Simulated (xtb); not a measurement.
# Run report: C2H6FNSi, energy and gradient calculation

The run: energy and gradient calculation of C2H6FNSi, multiplicity 3, SMILES C[SiH2]N=CF. Method and program: GFN2-xTB, ALPB solvent aniline (xtb 6.7.1).

The geometry was optimised with GFN2-xTB.

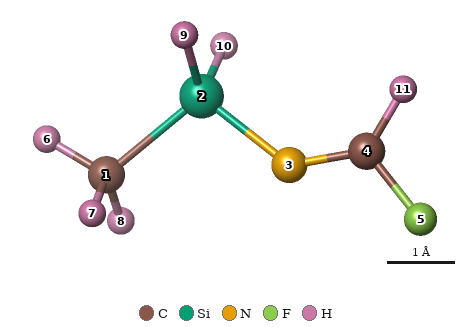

The structure (ball-and-stick view, seen at a tilt; atoms are numbered from 1 in the order of the input). Bond lengths as drawn: C–F 1.34 Å, C–H 1.09 to 1.10 Å, C–N 1.23 Å, C–Si 1.89 Å, H–Si 1.47 Å and N–Si 1.74 Å.

### Input (coord)
```
$coord angs
    -1.2230100     0.8627500     1.1467900  C
     0.3850900     0.6352100     0.1798100  Si
     0.1753400    -0.8874300    -0.6296600  N
     0.8962600    -1.5577000    -1.3676000  C
     0.4528400    -2.7217800    -1.8569500  F
    -1.2148800     1.7952900     1.7027200  H
    -1.3755200     0.0547600     1.8570900  H
    -2.0833700     0.8796100     0.4835900  H
     1.5561300     0.5699600     1.0600100  H
     0.5841600     1.6876300    -0.8214500  H
     1.9124800    -1.3753000    -1.7339500  H
$end
```

Command:
```bash
xtb coord --grad --alpb aniline --cma --norestart --iterations 500 -u 2 --gfn 2 > run.log
```

### What the program printed
```
* xtb version 6.7.1
   ID    Z sym.   atoms
    1    6 C      1, 4
    2   14 Si     2
    3    7 N      3
    4    9 F      5
    5    1 H      6-11

           -------------------------------------------------
          |                Calculation Setup                |
           -------------------------------------------------

          program call               : xtb coord --grad --alpb aniline --cma --norestart --iterations 500 -u 2 --gfn 2
          coordinate file            : coord
          omp threads                :                     1

           -------------------------------------------------
          |                 G F N 2 - x T B                 |
           -------------------------------------------------

      * Hamiltonian:
        H0-scaling (s, p, d)           1.850000    2.230000    2.230000
        zeta-weighting                 0.500000
      * Dispersion:
        s8                             2.700000
        a1                             0.520000
        a2                             5.000000
        s9                             5.000000
      * Repulsion:
        kExp                           1.500000    1.000000
        rExp                           1.000000
      * Coulomb:
        alpha                          2.000000
        third order                    shell-resolved
        anisotropic                    true
        a3                             3.000000
        a5                             4.000000
        cn-shift                       1.200000
        cn-exp                         4.000000
        max-rad                        5.000000

      * Solvation model:               ALPB
        Solvent                        aniline
        Parameter file                 internal GFN2-xTB/ALPB
        Dielectric constant                6.8882E+00
        Reference state                gsolv [1 M gas/solution]
        Free energy shift                  2.9724E-03 Eh       1.8652E+00 kcal/mol
        Temperature                        2.9815E+02 K
        Density                            1.0200E+00 kg/L
        Solvent mass                       9.3130E+01 g/mol
        Interaction kernel             P16
        Born radius scaling (c1)           1.4855E+00
        Born radii integrator          GBOBC
        Born offset                        0.0000E+00 a0       0.0000E+00 AA
        H-bond correction              true
        Ion screening                  false
        Surface tension                    1.0000E-05 Eh       1.5569E+01 dyn/cm
        Grid points                               230 per atom

          ...................................................
          :                      SETUP                      :
          :.................................................:
          :  # basis functions                  32          :
          :  # atomic orbitals                  31          :
          :  # shells                           17          :
          :  # electrons                        30          :
          :  max. iterations                   500          :
          :  Hamiltonian                  GFN2-xTB          :
          :  restarted?                      false          :
          :  GBSA solvation                   true          :
          :  PC potential                    false          :
          :  electronic temp.          300.0000000     K    :
          :  accuracy                    1.0000000          :
          :  -> integral cutoff          0.2500000E+02      :
          :  -> integral neglect         0.1000000E-07      :
          :  -> SCF convergence          0.1000000E-05 Eh   :
          :  -> wf. convergence          0.1000000E-03 e    :
          :  Broyden damping             0.4000000          :
          :  net charge                          0          :
          :  unpaired electrons                  2          :
          ...................................................

 iter      E             dE          RMSdq      gap      omega  full diag
   1    -16.7040077 -0.167040E+02  0.674E+00    2.35       0.0  T
   2    -16.7387078 -0.347001E-01  0.418E+00    1.59       1.0  T
   3    -16.7222974  0.164104E-01  0.371E+00    1.57       1.0  T
   4    -16.7575814 -0.352839E-01  0.119E+00    1.97       1.0  T
   5    -16.7571231  0.458225E-03  0.768E-01    1.59       1.0  T
   6    -16.7577669 -0.643723E-03  0.547E-01    1.88       1.0  T
   7    -16.7598585 -0.209164E-02  0.174E-01    1.74       1.0  T
   8    -16.7599459 -0.873896E-04  0.964E-02    1.76       1.0  T
   9    -16.7599878 -0.419405E-04  0.562E-02    1.76       1.0  T
  10    -16.7599882 -0.371080E-06  0.418E-02    1.76       1.0  T
  11    -16.7599967 -0.849938E-05  0.150E-02    1.75       2.0  T
  12    -16.7599972 -0.441082E-06  0.887E-03    1.75       3.4  T
  13    -16.7599976 -0.471290E-06  0.126E-03    1.75      23.9  T
  14    -16.7599976 -0.118910E-07  0.425E-04    1.75      71.0  T
  15    -16.7599976 -0.111233E-08  0.121E-04    1.75     248.7  T

   *** convergence criteria satisfied after 15 iterations ***

         #    Occupation            Energy/Eh            Energy/eV
      -------------------------------------------------------------
         1        2.0000           -0.8158159             -22.1995
       ...           ...                  ...                  ...
        10        2.0000           -0.4787557             -13.0276
        11        2.0000           -0.4596600             -12.5080
        12        2.0000           -0.4570629             -12.4373
        13        2.0000           -0.4272881             -11.6271
        14        2.0000           -0.4258461             -11.5879
        15        1.0000           -0.4047912             -11.0149
        16        1.0000           -0.2407853              -6.5521 (HOMO)
        17                         -0.1765647              -4.8046 (LUMO)
        18                         -0.1613219              -4.3898
        19                         -0.1311575              -3.5690
        20                         -0.0319058              -0.8682
        21                         -0.0287936              -0.7835
       ...                                ...                  ...
        31                          0.7338137              19.9681
      -------------------------------------------------------------
                  HL-Gap            0.0642206 Eh            1.7475 eV
             Fermi-level           -0.3119498 Eh           -8.4886 eV

 transition dipole moment (au) for excitation:          15          16
     X       Y       Z
  -0.0108   0.0045   0.1983  total (au/Debye):    0.199   0.505
 dE (eV)             :    4.463
 oscillator strength :  0.60984E-02

 SCC (total)                   0 d,  0 h,  0 min,  0.007 sec
 SCC setup                      ...        0 min,  0.000 sec (  2.717%)
 Dispersion                     ...        0 min,  0.000 sec (  0.540%)
 classical contributions        ...        0 min,  0.000 sec (  0.109%)
 integral evaluation            ...        0 min,  0.001 sec (  9.041%)
 iterations                     ...        0 min,  0.004 sec ( 57.067%)
 molecular gradient             ...        0 min,  0.001 sec ( 18.220%)
 printout                       ...        0 min,  0.001 sec ( 12.121%)

         :::::::::::::::::::::::::::::::::::::::::::::::::::::
         ::                     SUMMARY                     ::
         :::::::::::::::::::::::::::::::::::::::::::::::::::::
         :: total energy             -16.579678468157 Eh    ::
         :: w/o Gsasa/hb/shift       -16.576007284502 Eh    ::
         :: gradient norm              0.186019680997 Eh/a0 ::
         :: HOMO-LUMO gap              1.747531453334 eV    ::
         ::.................................................::
         :: SCC energy               -16.759992884600 Eh    ::
         :: -> isotropic ES            0.034411784165 Eh    ::
         :: -> anisotropic ES          0.002856937328 Eh    ::
         :: -> anisotropic XC         -0.000660373311 Eh    ::
         :: -> dispersion             -0.005485140200 Eh    ::
         :: -> Gsolv                  -0.009313895850 Eh    ::
         ::    -> Gelec               -0.005642712195 Eh    ::
         ::    -> Gsasa               -0.006378501854 Eh    ::
         ::    -> Ghb                 -0.000265100714 Eh    ::
         ::    -> Gshift               0.002972418914 Eh    ::
         :: repulsion energy           0.180314416443 Eh    ::
         :: add. restraining           0.000000000000 Eh    ::
         :: total charge              -0.000000000000 e     ::
         :::::::::::::::::::::::::::::::::::::::::::::::::::::

           -------------------------------------------------
          |                Property Printout                |
           -------------------------------------------------

    * Orbital Energies and Occupations

         #    Occupation            Energy/Eh            Energy/eV
      -------------------------------------------------------------
         1        2.0000           -0.8158159             -22.1995
       ...           ...                  ...                  ...
         4        2.0000           -0.5802659             -15.7898
         5        2.0000           -0.5710383             -15.5387
         6        2.0000           -0.5460668             -14.8592
         7        2.0000           -0.5273695             -14.3505
         8        2.0000           -0.5003209             -13.6144
         9        2.0000           -0.4793513             -13.0438
        10        2.0000           -0.4787557             -13.0276
        11        2.0000           -0.4596600             -12.5080
        12        2.0000           -0.4570629             -12.4373
        13        2.0000           -0.4272881             -11.6271
        14        2.0000           -0.4258461             -11.5879
        15        1.0000           -0.4047912             -11.0149
        16        1.0000           -0.2407853              -6.5521 (HOMO)
        17                         -0.1765647              -4.8046 (LUMO)
        18                         -0.1613219              -4.3898
        19                         -0.1311575              -3.5690
        20                         -0.0319058              -0.8682
        21                         -0.0287936              -0.7835
        22                          0.1167190               3.1761
        23                          0.1641944               4.4680
        24                          0.2070128               5.6331
        25                          0.2173998               5.9158
        26                          0.2256361               6.1399
        27                          0.2882290               7.8431
       ...                                ...                  ...
        31                          0.7338137              19.9681
      -------------------------------------------------------------
                  HL-Gap            0.0642206 Eh            1.7475 eV
             Fermi-level           -0.3119498 Eh           -8.4886 eV

     #   Z          covCN         q      C6AA      α(0)
     1   6          3.651    -0.176    24.295     7.079
     2  14          3.586     0.450    99.549    19.176
     3   7          1.735    -0.255    27.426     7.749
     4   6          2.674     0.112    25.502     8.263
     5   9          0.789    -0.260    11.872     4.070
     6   1          0.925     0.034     2.525     2.485
     7   1          0.925     0.057     2.230     2.335
     8   1          0.925     0.057     2.235     2.338
     9   1          0.917    -0.040     3.851     3.069
    10   1          0.918    -0.042     3.893     3.086
    11   1          0.924     0.061     2.185     2.312

 Mol. C6AA /au·bohr⁶  :       1462.106880
 Mol. C8AA /au·bohr⁸  :      43790.148337
 Mol. α(0) /au        :         61.963034

Wiberg/Mayer (AO) data.
largest (>0.10) Wiberg bond orders for each atom

 ---------------------------------------------------------------------------
     #   Z sym  total        # sym  WBO       # sym  WBO       # sym  WBO
 ---------------------------------------------------------------------------
     1   6      3.971 --     6      1.000     8      0.985     7      0.985
                             2      0.776     3      0.147
     2  14      3.854 --     3      1.221    10      0.835     9      0.832
                             1      0.776     4      0.131
     3   7      3.175 --     4      1.558     2      1.221     1      0.147
     4   6      3.503 --     3      1.558     5      0.924    11      0.864
                             2      0.131
     5   9      1.054 --     4      0.924
     6   1      0.998 --     1      1.000
     7   1      0.997 --     1      0.985
     8   1      0.997 --     1      0.985
     9   1      0.995 --     2      0.832
    10   1      0.995 --     2      0.835
    11   1      0.986 --     4      0.864
 ---------------------------------------------------------------------------

Topologies differ in total number of bonds
Writing topology from bond orders to xtbtopo.mol

molecular dipole:
                 x           y           z       tot (Debye)
 q only:       -1.664      -0.681      -0.013
   full:       -1.717      -0.727      -0.025       4.739
molecular quadrupole (traceless):
                xx          xy          yy          xz          yz          zz
 q only:      -11.965      -5.094       6.597      -0.103       0.022       5.368
  q+dip:      -12.883      -7.034       7.190      -0.154       0.070       5.693
   full:      -11.329      -7.693       7.028      -0.163       0.077       4.301

           -------------------------------------------------
          | TOTAL ENERGY              -16.579678468157 Eh   |
          | GRADIENT NORM               0.186019680997 Eh/α |
          | HOMO-LUMO GAP               1.747531453334 eV   |
           -------------------------------------------------

------------------------------------------------------------------------
------------------------------------------------------------------------
 total:
 *  cpu-time:     0 d,  0 h,  0 min,  0.015 sec
 * ratio c/w:     1.000 speedup
 SCF:
 *  cpu-time:     0 d,  0 h,  0 min,  0.008 sec
 * ratio c/w:     1.000 speedup
```

### Standard error
```
normal termination of xtb
```

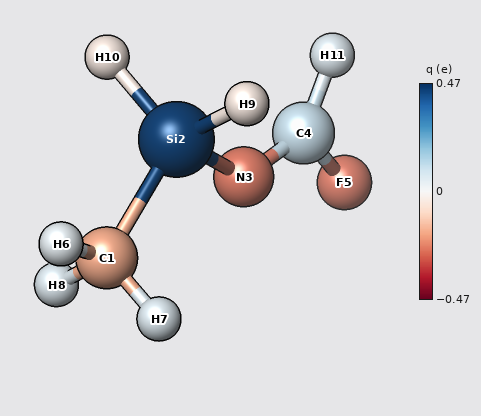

Mulliken charges, as the colour of each atom (ball-and-stick view, seen at a tilt; atoms are numbered from 1 in the order of the input). By element: C −0.18 to +0.11, Si +0.45, N −0.26, F −0.26 and H −0.04 to +0.06 e.

### Key numbers

| quantity | value |
| --- | --- |
| outcome | converged |
| electrons treated | 30 |
| total energy | −16.579678 hartree |
| dispersion energy | −0.005485 hartree |
| solvation energy | −0.009314 hartree |
| basis functions | 32 |
| largest force | 7.278 eV/Å |
| dipole moment | 4.74 D |
| hardware | 1 thread of Arm Neoverse V1, 24 GiB of memory available, shared host |
| peak memory | 0.076 GiB |

### Notes

Settings noted for this run: method = gfn2-xtb; task = gradient; x = {"max_iter": 500}; geo = {"prev": 1}; partner = multiplicity 3; sm = ALPB; solvent = aniline.
